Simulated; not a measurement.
# Cu vacancy in Cu₂O: how the atoms around it move

A Cu vacancy in Cu₂O, a crystal with space group Pn3̄m: charge state −1, in a supercell of 95 atoms. The atoms were relaxed with PBEsol.

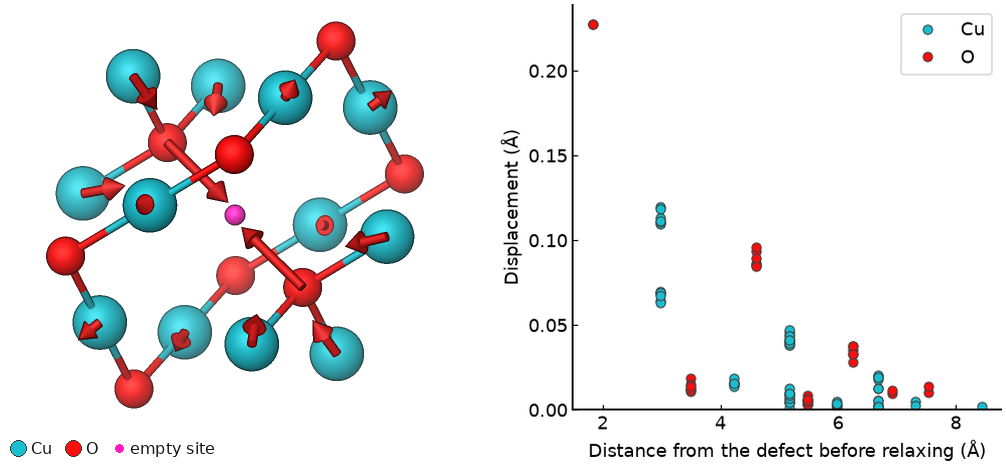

Left: the surroundings of the defect before relaxing, with arrows 7 times as long as the displacements. Right: how far each atom moves.

The nearest neighbours of the empty site are two O. Their distance from it shrinks from 1.83 to 1.60 Å on average. The largest displacement is 0.23 Å; beyond 6.0 Å, half the shortest distance between a defect and its periodic image, no atom moves by more than 0.04 Å.

Run time: 16 s on 1 × NVIDIA H100 80GB HBM3 with 6 threads of AMD EPYC 7R13 (Zen 3), shared host (relaxation of atoms, PBEsol, Cu63O32, 95 atoms, charge -1, k-mesh 1×1×1, cutoff 420 eV).
